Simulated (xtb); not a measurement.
**GFN2-xTB run of TiIF3 (SMILES [F][Ti]([F])([F])[I])**

Wanted: a structure relaxation of TiIF3. 

The calculation is run with xtb 6.7.1.

2 further runs of the same task are left out: 2 set aside as unsound or not needed.

**1. The structure to begin with**

TiIF3 has 5 atoms, charge 0, and is taken as a singlet. SMILES: `[F][Ti]([F])([F])[I]`. The run starts from this shape.

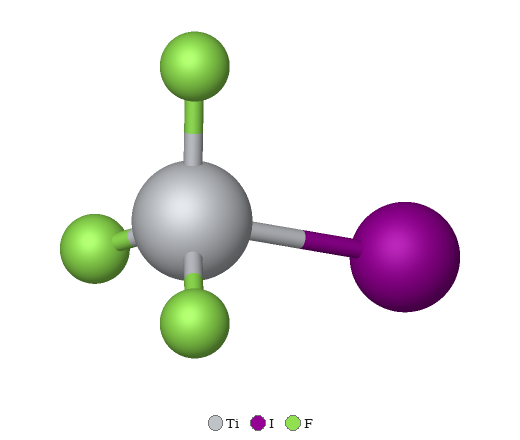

Viewed from a chosen angle; titanium light grey, iodine purple, fluorine green.

**2. A geometry optimisation at GFN2-xTB**

The input, struc.xyz:

```xyz
5
F3ITi
Ti    -0.123235    -0.209852    -0.320932
I     -0.113285    -0.231692     2.271548
F      1.507855    -0.201882    -0.769312
F     -0.944535     1.206218    -0.747682
F     -0.815660    -1.410350    -0.704220
```

Command:

```bash
xtb struc.xyz --gfn2 -o normal --cma | tee struc.out
```

Output:

```text
* xtb version 6.7.1
[...]
          :  # basis functions                  32          :
[...]
          :  # electrons                        32          :
[...]
          :  Hamiltonian                  GFN2-xTB          :
[...]
          :  net charge                          0          :
          :  unpaired electrons                  0          :
[...]
   *** convergence criteria satisfied after 12 iterations ***
[...]
   *** GEOMETRY OPTIMIZATION CONVERGED AFTER 8 ITERATIONS ***
[...]
   *** convergence criteria satisfied after 3 iterations ***
[...]
         ::                     SUMMARY                     ::
         :::::::::::::::::::::::::::::::::::::::::::::::::::::
         :: total energy             -19.981390301925 Eh    ::
         :: gradient norm              0.000611990662 Eh/a0 ::
         :: HOMO-LUMO gap              3.209927811391 eV    ::
         ::.................................................::
         :: SCC energy               -20.036787790622 Eh    ::
         :: -> isotropic ES            0.080142902713 Eh    ::
         :: -> anisotropic ES         -0.012471302100 Eh    ::
         :: -> anisotropic XC         -0.017526877471 Eh    ::
         :: -> dispersion             -0.003022922924 Eh    ::
         :: repulsion energy           0.055397488697 Eh    ::
         :: add. restraining           0.000000000000 Eh    ::
         :: total charge              -0.000000000000 e     ::
         :::::::::::::::::::::::::::::::::::::::::::::::::::::
[...]
        16        2.0000           -0.4687845             -12.7563 (HOMO)
        17                         -0.3508218              -9.5463 (LUMO)
[...]
     #   Z          covCN         q      C6AA      α(0)
     1  22 Ti       2.813     1.265   100.339    24.461
     2  53 I        0.821    -0.111   379.794    33.643
     3   9 F        0.665    -0.385    13.352     4.313
     4   9 F        0.665    -0.385    13.352     4.313
     5   9 F        0.665    -0.385    13.357     4.314
[...]
     #   Z sym  total        # sym  WBO       # sym  WBO       # sym  WBO
 ---------------------------------------------------------------------------
     1  22 Ti   4.225 --     2 I    1.239     3 F    0.996     4 F    0.996
                             5 F    0.995
     2  53 I    1.341 --     1 Ti   1.239
     3   9 F    1.084 --     1 Ti   0.996
     4   9 F    1.084 --     1 Ti   0.996
     5   9 F    1.083 --     1 Ti   0.995
 ---------------------------------------------------------------------------
[...]
molecular dipole:
                 x           y           z       tot (Debye)
 q only:        0.421       0.000      -0.005
   full:       -1.969       0.000       0.058       5.006
molecular quadrupole (traceless):
[...]
          | TOTAL ENERGY              -19.981390301925 Eh   |
          | GRADIENT NORM               0.000611990662 Eh/α |
          | HOMO-LUMO GAP               3.209927811391 eV   |
           -------------------------------------------------
[...]
```

Standard error:

```text
normal termination of xtb
```

It also wrote xtbopt.xyz:

```text
5
 energy: -19.981390301925 gnorm: 0.000611990662 xtb: 6.7.1
Ti           0.25923352294489        0.00002501806375        0.01354924992084
I            2.85017584560189       -0.00010411205693       -0.05048666499073
F           -0.20234446654540       -1.41154049881393       -0.79719556246475
F           -0.20217472083371        1.41263524445701       -0.79544788415756
F           -0.14138602785907       -0.00106336748080        1.65662280926814
```

Wall time 0.054 s (1 thread of Intel Xeon 6975P-C (Granite Rapids), shared host).

Steps, from the record of the run:

```tsv
step	energy from the first frame kept (eV)
0	0.0000
1	-0.8725
2	-1.1191
3	-0.9626
4	-1.2013
5	-1.2094
6	-1.2159
7	-1.2160
```

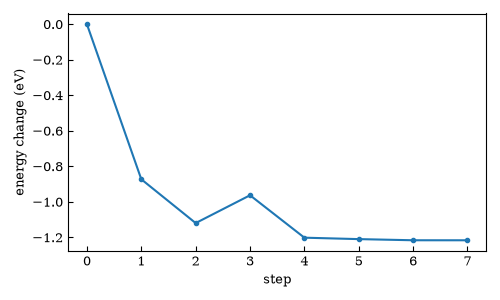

Energy along the run.

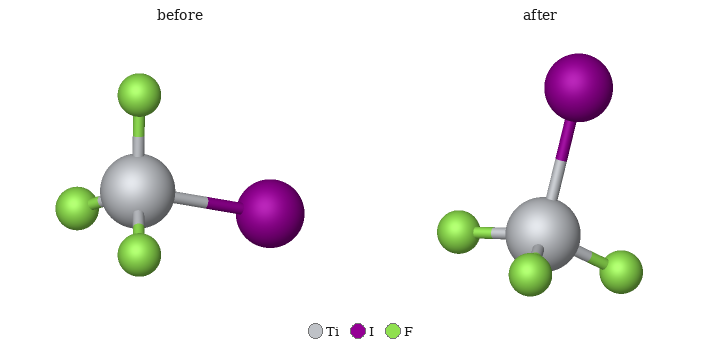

Before and after, at one scale.

After the run. Bond lengths: Ti1–I2 2.592 Å, Ti1–F3 1.692 Å, Ti1–F4 1.692 Å, Ti1–F5 1.691 Å. Angles: I2–Ti1–F3 105.1°, I2–Ti1–F4 105.1°, I2–Ti1–F5 105.1°, F3–Ti1–F4 113.1°, F3–Ti1–F5 113.6°, F4–Ti1–F5 113.6°.

**3. Results**

Level: GFN2-xTB.

```
                      quantity         value
       total energy at the end  -19.98139 Eh
                 dipole moment        5.01 D
                   HOMO energy     -12.76 eV
                   LUMO energy      -9.55 eV
                 HOMO–LUMO gap       3.21 eV
             dispersion energy  -7.94 kJ/mol
mean polarisability (D4 model)    71.0 bohr³
```

What this shows: At the final geometry: Bond lengths: Ti1–I2 2.592 Å, Ti1–F3 1.692 Å, Ti1–F4 1.692 Å, Ti1–F5 1.691 Å. Angles: I2–Ti1–F3 105.1°, I2–Ti1–F4 105.1°, I2–Ti1–F5 105.1°, F3–Ti1–F4 113.1°, F3–Ti1–F5 113.6°, F4–Ti1–F5 113.6°. The optimisation took 8 steps and changed the energy by -1.216 eV. Mulliken charges run from -0.39 on F5 to +1.27 on Ti1.
